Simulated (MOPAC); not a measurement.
## Frequency calculation, with input and output: CH5AlF3N (part 1 of 3)

System: CH5AlF3N.
Method: AM1, closed shell (MOPAC 23.2.5).

The geometry was optimised with AM1.

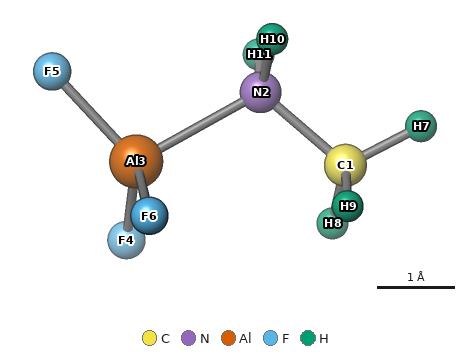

Figure 1. The structure (ball-and-stick view, seen at a tilt; atoms are numbered from 1 in the order of the input). Sticks mark near contacts. Bond lengths as drawn: Al–F 1.61 Å, Al–N 1.88 Å, C–H 1.12 to 1.13 Å, C–N 1.46 Å and H–N 1.02 Å.

### The input (ch5alf3n.mop)
```
AM1 FORCE THERMO THREADS=1 AUX(PRECISION=6)
CH5AlF3N

C -0.033678 1 -1.039017 1 0.813000 1
N 0.640891 1 -0.244653 1 -0.208415 1
Al -0.414546 1 1.239926 1 -0.666170 1
F -1.780376 1 0.615566 1 -1.233939 1
F 0.461715 1 2.000797 1 -1.775291 1
F -0.586048 1 2.062511 1 0.701905 1
H 0.572836 1 -1.935557 1 1.109391 1
H -1.027942 1 -1.382795 1 0.414287 1
H -0.210257 1 -0.397776 1 1.720410 1
H 1.544502 1 0.058993 1 0.140524 1
H 0.813063 1 -0.820580 1 -1.026432 1
```

Run on 1 thread of Arm Neoverse N1, 98 GiB of memory available, shared host.

Launched with:
```bash
mopac ch5alf3n.mop
```

### What the program printed
```
MOPAC v23.2.5
AM1 CALCULATION RESULTS

 *  AM1        - The AM1 Hamiltonian to be used
 *  FORCE      - FORCE CALCULATION SPECIFIED
 *  THREADS=1  - MULTI-THREADING NOT USED
 *  AUX        - OUTPUT AUXILIARY INFORMATION
 *  THERMO     - THERMODYNAMIC QUANTITIES TO BE CALCULATED
AM1 FORCE THERMO THREADS=1 AUX(PRECISION=6)
 CH5AlF3N

   ATOM   CHEMICAL          X               Y               Z
  NUMBER   SYMBOL      (ANGSTROMS)     (ANGSTROMS)     (ANGSTROMS)

     1       C         -0.03367800  *  -1.03901700  *   0.81300000  *
     2       N          0.64089100  *  -0.24465300  *  -0.20841500  *
     3      Al         -0.41454600  *   1.23992600  *  -0.66617000  *
     4       F         -1.78037600  *   0.61556600  *  -1.23393900  *
     5       F          0.46171500  *   2.00079700  *  -1.77529100  *
     6       F         -0.58604800  *   2.06251100  *   0.70190500  *
     7       H          0.57283600  *  -1.93555700  *   1.10939100  *
     8       H         -1.02794200  *  -1.38279500  *   0.41428700  *
     9       H         -0.21025700  *  -0.39777600  *   1.72041000  *
    10       H          1.54450200  *   0.05899300  *   0.14052400  *
    11       H          0.81306300  *  -0.82058000  *  -1.02643200  *

          CARTESIAN COORDINATES

    NO.       ATOM           X           Y           Z

     1         C         -0.0337     -1.0390      0.8130
     2         N          0.6409     -0.2447     -0.2084
     3        Al         -0.4145      1.2399     -0.6662
     4         F         -1.7804      0.6156     -1.2339
     5         F          0.4617      2.0008     -1.7753
     6         F         -0.5860      2.0625      0.7019
     7         H          0.5728     -1.9356      1.1094
     8         H         -1.0279     -1.3828      0.4143
     9         H         -0.2103     -0.3978      1.7204
    10         H          1.5445      0.0590      0.1405
    11         H          0.8131     -0.8206     -1.0264

           Empirical Formula: C H5 N Al F3  =    11 atoms

      MOLECULAR POINT GROUP   :   Cs

      RHF CALCULATION, NO. OF DOUBLY OCCUPIED LEVELS = 19

          HEAT OF FORMATION =    -312.178947 KCALS/MOLE

          CARTESIAN COORDINATE DERIVATIVES

   NUMBER  ATOM         X            Y            Z

     1       C     -0.000478     0.000009     0.000601
     2       N     -0.000336    -0.000446     0.000847
     3      Al     -0.000113     0.000881    -0.000744
     4       F      0.004126     0.001967    -0.000815
     5       F     -0.001078     0.001963     0.000334
     6       F     -0.001905     0.001947    -0.001467
     7       H     -0.001611     0.001219     0.000363
     8       H     -0.000004    -0.000847     0.000076
     9       H      0.002107    -0.002072     0.001642
    10       H      0.000491    -0.004867     0.000312
    11       H     -0.001199     0.000246    -0.001151

 DIPOLE           X         Y         Z       TOTAL
 POINT-CHG.    -3.098    -5.891     0.001     6.656
 HYBRID         0.084    -0.648    -0.000     0.654
 SUM           -3.014    -6.540     0.000     7.201

          GRADIENT NORM =   0.00908

          MOLECULAR WEIGHT =  115.03

          ROTATIONAL CONSTANTS IN CM(-1)

          A =    0.11657200   B =    0.07115397   C =    0.07101115

           PRINCIPAL MOMENTS OF INERTIA IN UNITS OF 10**(-40)*GRAM-CM**2

          A =      240.1327   B =      393.4109   C =      394.2022

          ORIENTATION OF MOLECULE IN FORCE CALCULATION

    NO.       ATOM         X         Y         Z

     1          C      -1.8035   -1.4662    0.0000
     2          N      -0.3443   -1.4662    0.0000
     3         Al       0.2964    0.2993    0.0000
     4          F      -0.2775    0.9462   -1.3527
     5          F       1.8920    0.1238    0.0096
     6          F      -0.2927    0.9525    1.3431
     7          H      -2.2187   -2.5089    0.0004
     8          H      -2.1712   -0.9241   -0.9147
     9          H      -2.1712   -0.9233    0.9142
    10          H      -0.0055   -1.9645    0.8170
    11          H      -0.0056   -1.9643   -0.8172

    FIRST DERIVATIVES WILL BE USED IN THE CALCULATION OF SECOND DERIVATIVES

          ESTIMATED TIME TO COMPLETE CALCULATION =        0.52 SECONDS

    FOR POINT-GROUP Cs   THERE ARE   2 UNIQUE SYMMETRY FUNCTIONS.

 STEP:   1 TIME =     0.01 SECS, INTEGRAL =      0.01 TIME LEFT: 172799.98
 STEP:   2 TIME =     0.00 SECS, INTEGRAL =      0.01 TIME LEFT: 172799.98
 STEP:   3 TIME =     0.01 SECS, INTEGRAL =      0.02 TIME LEFT: 172799.98
 STEP:   4 TIME =     0.00 SECS, INTEGRAL =      0.02 TIME LEFT: 172799.98
 STEP:   5 TIME =     0.01 SECS, INTEGRAL =      0.02 TIME LEFT: 172799.97
 STEP:   6 TIME =     0.01 SECS, INTEGRAL =      0.03 TIME LEFT: 172799.96
 STEP:   7 TIME =     0.01 SECS, INTEGRAL =      0.04 TIME LEFT: 172799.95
 STEP:   8 TIME =     0.00 SECS, INTEGRAL =      0.04 TIME LEFT: 172799.95
 STEP:   9 TIME =     0.01 SECS, INTEGRAL =      0.05 TIME LEFT: 172799.95
 STEP:  10 TIME =     0.00 SECS, INTEGRAL =      0.05 TIME LEFT: 172799.95
 STEP:  11 TIME =     0.01 SECS, INTEGRAL =      0.05 TIME LEFT: 172799.94
 STEP:  12 TIME =     0.01 SECS, INTEGRAL =      0.06 TIME LEFT: 172799.93
 STEP:  13 TIME =     0.00 SECS, INTEGRAL =      0.06 TIME LEFT: 172799.93
 STEP:  14 TIME =     0.01 SECS, INTEGRAL =      0.07 TIME LEFT: 172799.92
 STEP:  15 TIME =     0.01 SECS, INTEGRAL =      0.08 TIME LEFT: 172799.91
 STEP:  16                       INTEGRAL =      0.08 TIME LEFT: 172799.91
 STEP:  17                       INTEGRAL =      0.08 TIME LEFT: 172799.91
 STEP:  18                       INTEGRAL =      0.08 TIME LEFT: 172799.91
 STEP:  19 TIME =     0.00 SECS, INTEGRAL =      0.08 TIME LEFT: 172799.91
 STEP:  20 TIME =     0.01 SECS, INTEGRAL =      0.09 TIME LEFT: 172799.91
 STEP:  21 TIME =     0.00 SECS, INTEGRAL =      0.09 TIME LEFT: 172799.91
 STEP:  22 TIME =     0.01 SECS, INTEGRAL =      0.09 TIME LEFT: 172799.90
 STEP:  23 TIME =     0.01 SECS, INTEGRAL =      0.10 TIME LEFT: 172799.89
 STEP:  24 TIME =     0.00 SECS, INTEGRAL =      0.10 TIME LEFT: 172799.89
 STEP:  25                       INTEGRAL =      0.10 TIME LEFT: 172799.89
 STEP:  26                       INTEGRAL =      0.10 TIME LEFT: 172799.89
 STEP:  27                       INTEGRAL =      0.10 TIME LEFT: 172799.89
 STEP:  28 TIME =     0.01 SECS, INTEGRAL =      0.11 TIME LEFT: 172799.88
 STEP:  29 TIME =     0.01 SECS, INTEGRAL =      0.12 TIME LEFT: 172799.88
 STEP:  30 TIME =     0.00 SECS, INTEGRAL =      0.12 TIME LEFT: 172799.88
 STEP:  31                       INTEGRAL =      0.12 TIME LEFT: 172799.88
 STEP:  32                       INTEGRAL =      0.12 TIME LEFT: 172799.88
 STEP:  33                       INTEGRAL =      0.12 TIME LEFT: 172799.88

(To convert to Hartree/Bohr^2, multiply by (10^(-21) x N x a0^2)/(4.184 x 627.51) =  0.0642)

           FORCE MATRIX IN MILLIDYNES/ANGSTROM

                  C  1       N  2      Al  3       F  4       F  5       F  6
 ------------------------------------------------------------------------------
     C    1  14.895556
     N    2   5.702243  15.546125
    Al    3   0.355503   1.250466  16.400879
     F    4   0.040318   0.518824   7.370831   7.917419
     F    5   0.034729   0.563104   7.376696   0.244755   7.932222
     F    6   0.040838   0.517858   7.371164   0.242456   0.245002   7.917419
     H    7   4.424410   0.730418   0.044685   0.008892   0.010154   0.008985
     H    8   4.410770   0.692077   0.065773   0.022523   0.006777   0.009465
     H    9   4.410168   0.692049   0.066000   0.009404   0.006806   0.022530
     H   10   0.772873   5.654871   0.507921   0.030767   0.031778   0.031387
     H   11   0.773302   5.654425   0.508087   0.031514   0.031630   0.030766

                  H  7       H  8       H  9       H 10       H 11
 ------------------------------------------------------------------
     H    7   5.257604
     H    8   0.522795   5.212280
     H    9   0.522965   0.519366   5.212280
     H   10   0.023428   0.084508   0.030723   6.489517
     H   11   0.023351   0.030778   0.084633   0.781157   6.489517

          HEAT OF FORMATION =    -312.178947 KCALS/MOLE

          ZERO POINT ENERGY      48.805 KCAL/MOL

           NORMAL COORDINATE ANALYSIS (Total motion = 1 Angstrom)

   Root No.       1         2         3         4         5         6         7         8

                 1 A"      1 A'      2 A"      3 A"      2 A'      4 A"      3 A'      4 A'

                  22.8     154.4     159.6     197.5     204.7     256.0     285.2     325.1

           1    0.0001   -0.0048   -0.0001    0.0002   -0.0555    0.0001   -0.0721   -0.0622
           2   -0.0001    0.1184    0.0001   -0.0002   -0.0747   -0.0001   -0.0470   -0.0480
           3    0.0857   -0.0001    0.0109   -0.0199   -0.0001   -0.0204    0.0000   -0.0003
           4   -0.0002   -0.0019   -0.0001    0.0001   -0.0552    0.0000   -0.0652   -0.0589
           5    0.0002   -0.0111    0.0000    0.0001    0.0256    0.0001   -0.0450    0.0658
           6   -0.0568   -0.0003    0.0027   -0.0698    0.0001   -0.0663   -0.0003    0.0001
           7   -0.0000    0.0100    0.0000   -0.0001   -0.0347    0.0001    0.0226    0.0772
           8    0.0000   -0.0211   -0.0000    0.0001    0.0244   -0.0001   -0.0840    0.0528
           9   -0.0104    0.0000   -0.0072   -0.0228    0.0001    0.0630   -0.0002    0.0000
          10    0.0310   -0.0119    0.0123   -0.0927    0.0847    0.0199    0.0205   -0.0440
          11    0.0153   -0.0715    0.0262   -0.0364   -0.0295   -0.0665    0.0447   -0.0395
          12   -0.0163   -0.0172    0.0014   -0.0040   -0.0776    0.0218    0.0691    0.0062
          13    0.0001    0.0188    0.0000    0.0002   -0.0324   -0.0001    0.0403    0.0759
          14   -0.0002    0.0856   -0.0000    0.0000    0.0657    0.0003    0.1072   -0.0089
          15    0.0283    0.0002   -0.0053    0.1165    0.0002   -0.0551   -0.0002    0.0001
          16   -0.0310   -0.0119   -0.0122    0.0924    0.0851   -0.0200    0.0207   -0.0443
          17   -0.0152   -0.0720   -0.0263    0.0363   -0.0300    0.0663    0.0446   -0.0396
          18   -0.0163    0.0173    0.0014   -0.0042    0.0772    0.0223   -0.0685   -0.0062
          19    0.0000   -0.0998    0.0003    0.0005    0.0208    0.0004   -0.0643    0.0346
          20   -0.0001    0.1571   -0.0005   -0.0005   -0.1059   -0.0004   -0.0505   -0.0877
          21    0.0820   -0.0004    0.2989    0.1066   -0.0003    0.0828   -0.0001   -0.0006
          22   -0.0893    0.0447   -0.0091   -0.0344   -0.0954   -0.0322   -0.0752   -0.1101
          23    0.0379    0.1541   -0.2469   -0.0963   -0.1047   -0.0770   -0.0484   -0.0816
          24    0.1448   -0.0002   -0.1308   -0.0626   -0.0004   -0.0527    0.0013    0.0016
          25    0.0897    0.0446    0.0086    0.0346   -0.0953    0.0322   -0.0749   -0.1103
          26   -0.0383    0.1531    0.2480    0.0961   -0.1048    0.0770   -0.0487   -0.0816
          27    0.1443    0.0006   -0.1297   -0.0623    0.0003   -0.0524   -0.0010   -0.0022
          28    0.0810   -0.0405    0.0013    0.0311   -0.0315    0.0320   -0.0820   -0.0440
          29   -0.0519   -0.0325    0.0229   -0.0333    0.0400   -0.1067   -0.0603    0.0759
          30   -0.1226    0.0006    0.0172   -0.1034    0.0006   -0.1476   -0.0010    0.0006
          31   -0.0817   -0.0404   -0.0014   -0.0308   -0.0316   -0.0321   -0.0823   -0.0438
          32    0.0525   -0.0322   -0.0230    0.0338    0.0401    0.1074   -0.0599    0.0760
          33   -0.1221   -0.0013    0.0171   -0.1031   -0.0005   -0.1470    0.0001   -0.0002

   Root No.       9        10        11        12        13        14        15        16

                 5 A'      5 A"      6 A'      6 A"      7 A'      8 A'      7 A"      9 A'

                 615.7     788.4     909.4    1049.8    1109.3    1163.9    1168.0    1304.2

           1    0.0216   -0.0000   -0.0088   -0.0001    0.0044    0.0038   -0.0000   -0.0933
           2    0.0199    0.0000    0.0028    0.0001    0.0489   -0.0365    0.0000    0.0039
           3   -0.0000    0.0016   -0.0006   -0.0344    0.0001    0.0001    0.0228    0.0001
           4    0.0212    0.0001    0.0092    0.0000    0.0091   -0.0073   -0.0001    0.0981
           5    0.1609   -0.0001    0.0006   -0.0000   -0.0253    0.0278    0.0001   -0.0063
           6    0.0002    0.0627    0.0006    0.0177   -0.0000    0.0003   -0.0297   -0.0002
           7   -0.0236   -0.0000   -0.0450    0.0000    0.0127    0.1646    0.0004    0.0031
           8   -0.0753    0.0000   -0.1210   -0.0000    0.0016   -0.0657   -0.0005   -0.0009
           9   -0.0001   -0.0033   -0.0001    0.0056   -0.0000   -0.0005    0.1955   -0.0000
          10    0.0046   -0.0045   -0.0771   -0.0029   -0.0019   -0.0320   -0.0556    0.0000
          11   -0.0159    0.0105    0.0963    0.0043    0.0029    0.0352    0.0651    0.0002
          12    0.0205   -0.0111   -0.1887   -0.0070   -0.0050   -0.0693   -0.1339   -0.0005
          13   -0.0132    0.0000    0.2214    0.0000   -0.0150   -0.1696   -0.0000   -0.0053
          14   -0.0016   -0.0000   -0.0177   -0.0000    0.0009    0.0168   -0.0001   -0.0010
          15   -0.0001    0.0024    0.0012    0.0004    0.0000    0.0003   -0.0035    0.0000
          16    0.0047    0.0045   -0.0788    0.0029   -0.0018   -0.0317    0.0552   -0.0000
          17   -0.0161   -0.0104    0.0972   -0.0042    0.0030    0.0352   -0.0645    0.0002
          18   -0.0203   -0.0111    0.1877   -0.0070    0.0049    0.0694   -0.1344    0.0005
          19    0.1959   -0.0001    0.0329    0.0001    0.2992   -0.1506   -0.0002   -0.1422
          20   -0.0517    0.0001   -0.0145   -0.0002   -0.0833    0.0340    0.0001    0.0298
          21   -0.0006   -0.0353   -0.0004    0.0824   -0.0007    0.0007   -0.0115    0.0003
          22   -0.0613    0.0965   -0.0228   -0.2207   -0.1525    0.1039    0.0980   -0.1831
          23   -0.0387   -0.0130   -0.0097    0.0058   -0.0735    0.0471    0.0040    0.0083
          24   -0.0000   -0.0500   -0.0030    0.0729    0.0002    0.0038   -0.0207    0.0446
          25   -0.0611   -0.0967   -0.0244    0.2209   -0.1526    0.1039   -0.0982   -0.1833
          26   -0.0389    0.0133   -0.0085   -0.0061   -0.0734    0.0474   -0.0036    0.0085
          27    0.0002   -0.0496    0.0004    0.0721   -0.0000   -0.0036   -0.0204   -0.0439
          28    0.0401    0.0516   -0.0215   -0.1583   -0.0801   -0.0044   -0.0027    0.1367
          29    0.1527   -0.2815   -0.0407   -0.1001   -0.0858    0.0174    0.1008    0.0142
          30    0.0019   -0.1474   -0.0017    0.0218   -0.0014   -0.0025    0.0420   -0.0112
          31    0.0399   -0.0522   -0.0201    0.1584   -0.0800   -0.0044    0.0027    0.1368
          32    0.1529    0.2822   -0.0417    0.1000   -0.0859    0.0172   -0.1010    0.0142
          33   -0.0018   -0.1459    0.0041    0.0217    0.0014    0.0031    0.0415    0.0108

   Root No.      17        18        19        20        21        22        23        24

                 8 A"     10 A'      9 A"     11 A'     12 A'     13 A'     10 A"     14 A'

                1335.7    1360.4    1361.8    1407.7    1445.4    1693.1    2996.1    3009.5

           1    0.0001    0.0116   -0.0001   -0.0227    0.0782   -0.0106   -0.0001    0.0004
           2   -0.0001   -0.0420    0.0001    0.0273    0.0090   -0.0065    0.0001   -0.0492
           3    0.0457   -0.0001   -0.0449    0.0001   -0.0001    0.0000   -0.0557   -0.0001
           4   -0.0001   -0.0109   -0.0000   -0.0358   -0.0312    0.0445    0.0000    0.0001
           5    0.0001   -0.0047   -0.0000   -0.0450   -0.0154   -0.0283   -0.0000   -0.0006
           6   -0.0390    0.0000    0.0026   -0.0000    0.0000   -0.0001    0.0011    0.0000
           7   -0.0000   -0.0010    0.0000    0.0046    0.0021   -0.0009    0.0000    0.0002
           8    0.0000    0.0005   -0.0000   -0.0041   -0.0026   -0.0010   -0.0000    0.0002
           9   -0.0058    0.0000   -0.0005   -0.0000   -0.0000   -0.0000    0.0001    0.0000
          10    0.0010    0.0003    0.0002   -0.0010   -0.0008    0.0001   -0.0001    0.0000
          11   -0.0015   -0.0001   -0.0002    0.0013    0.0007    0.0005   -0.0000   -0.0000
          12    0.0028    0.0000    0.0004   -0.0018   -0.0011   -0.0001   -0.0001    0.0000
          13    0.0000    0.0010    0.0000   -0.0013   -0.0002   -0.0001   -0.0000   -0.0000
          14   -0.0000    0.0000   -0.0000    0.0013    0.0008   -0.0006    0.0000   -0.0000
          15    0.0004   -0.0000    0.0000    0.0000    0.0000    0.0000   -0.0000    0.0000
          16   -0.0010    0.0003   -0.0002   -0.0010   -0.0008    0.0001    0.0001    0.0000
          17    0.0015   -0.0001    0.0002    0.0013    0.0007    0.0005    0.0000    0.0000
          18    0.0029   -0.0000    0.0004    0.0018    0.0011    0.0001   -0.0001   -0.0000
          19   -0.0000    0.1440    0.0007    0.1699   -0.1884   -0.0072   -0.0000    0.1638
          20    0.0000   -0.0693   -0.0010   -0.0496    0.0993   -0.0068    0.0001    0.3952
          21    0.0044   -0.0004    0.4096   -0.0004    0.0006   -0.0000   -0.0261    0.0006
          22    0.1607   -0.0716    0.1184    0.0487   -0.2141    0.0206    0.1523   -0.0874
          23    0.0092    0.2992    0.2053   -0.0013   -0.0653    0.0027   -0.2217    0.1018
          24   -0.0168    0.2193    0.0507   -0.0409    0.0637   -0.0033    0.3504   -0.2152
          25   -0.1608   -0.0724   -0.1182    0.0489   -0.2143    0.0207   -0.1511   -0.0867
          26   -0.0091    0.3002   -0.2055   -0.0015   -0.0650    0.0027    0.2201    0.1008
          27   -0.0163   -0.2176    0.0502    0.0407   -0.0632    0.0032    0.3520    0.2160
          28   -0.2759    0.0036    0.0268    0.2196    0.0474   -0.2511   -0.0004   -0.0003
          29   -0.0721    0.0117    0.0067    0.1943    0.0835    0.2453    0.0090   -0.0039
          30    0.0334    0.0047   -0.0062    0.0325    0.0294    0.2651   -0.0140    0.0062
          31    0.2760    0.0036   -0.0269    0.2195    0.0473   -0.2521    0.0004   -0.0003
          32    0.0719    0.0118   -0.0066    0.1944    0.0837    0.2466   -0.0090   -0.0039
          33    0.0327   -0.0047   -0.0062   -0.0323   -0.0292   -0.2630   -0.0141   -0.0062

   Root No.      25        26        27

                15 A'     11 A"     16 A'

                3091.4    3323.7    3401.1
```

The MOPAC run behind this (11 atoms in its input) needed 0.16 s on one thread of Arm Neoverse N1. The machine was shared with other jobs.
